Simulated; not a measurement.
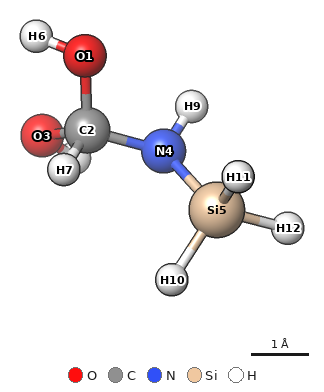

This is the input geometry for a relaxation of CH₇NO₂Si. A ball-and-stick model, seen from a free direction.

The start comes from PBE-D4/def2-SVP.

All numbers below come from RKS PBE0-D4/def2-TZVP.

The input:
```yaml
crystal:
  periodic: [false, false, false]
  atoms:
    - {symbol: O, position_ang: [-1.681219, -0.835018, 0.706803]}
    - {symbol: C, position_ang: [-0.401645, -0.913059, 0.121692]}
    - {symbol: O, position_ang: [-0.407656, -1.952728, -0.838524]}
    - {symbol: N, position_ang: [-0.070632, 0.352908, -0.468687]}
    - {symbol: Si, position_ang: [1.062143, 1.496345, 0.246600]}
    - {symbol: H, position_ang: [-2.047929, -1.738930, 0.656822]}
    - {symbol: H, position_ang: [0.369350, -1.158844, 0.899458]}
    - {symbol: H, position_ang: [-0.075685, -1.545394, -1.659655]}
    - {symbol: H, position_ang: [-0.904544, 0.756063, -0.915612]}
    - {symbol: H, position_ang: [2.332511, 0.753461, 0.552220]}
    - {symbol: H, position_ang: [0.593425, 2.167874, 1.516008]}
    - {symbol: H, position_ang: [1.308783, 2.562323, -0.783125]}
basis:
  gaussian: {orbitals: def2-TZVP}
hamiltonian: {xc: pbe0, dispersion: d4}
relax: {f_tol: 0.005, max_steps: 150}
```

Run as
```bash
dft run in.yaml --threads 4 --pin off --events-out ev --progress --plain --max-ram 10444MiB
```

Question: Where does the relaxation end?

Answer: The energy falls by 8.06 kJ/mol in 17 accepted moves (20 points after the start). The largest force component goes from 0.79 to 0.0025 eV/Å. The line search rejected the trial steps at points 3, 6, 8 of the run, counted from 0. The largest move after the best rigid fit is that of O3, 0.37 Å. Largest moves by element: O 0.37 Å, H 0.33 Å, C 0.11 Å, Si 0.08 Å, N 0.06 Å. Among the contacts that change: N4–Si5 1.761 → 1.730 Å, Si5–H11 1.511 → 1.489 Å, C2–H7 1.122 → 1.103 Å, Si5–H12 1.502 → 1.485 Å. Among the angles between lasting bonds that change: O1–C2–O3 108.6° → 106.2°, C2–O3–H8 105.3° → 107.4°, C2–O1–H6 105.6° → 107.6°. Among other motions, groups turn about C2–O3 by about 45°.

The structure at the end:

```xyz
12

O    -1.5329   -0.7813    0.8223
C    -0.3975   -0.8754    0.0198
O    -0.7086   -1.8009   -0.9907
N    -0.0574    0.3935   -0.5139
Si    0.9996    1.5012    0.2918
H    -1.8822   -1.6710    0.9377
H     0.4616   -1.2383    0.6088
H     0.0263   -1.8076   -1.6110
H    -0.8282    0.7746   -1.0485
H     2.1902    0.7263    0.7272
H     0.4253    2.1813    1.4860
H     1.3807    2.5425   -0.6954
```

The end point in the same view:

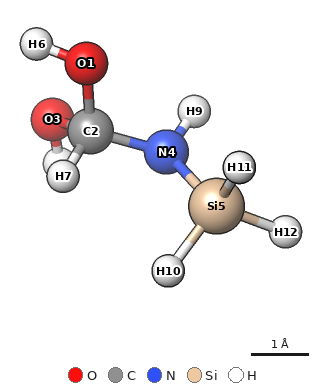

Timing: the PBE0-D4/def2-TZVP relaxation behind this (12 atoms in its input) took 76 s of wall time on 4 threads of Arm Neoverse V1. The host was shared, so the time is rough. The program was a development build.
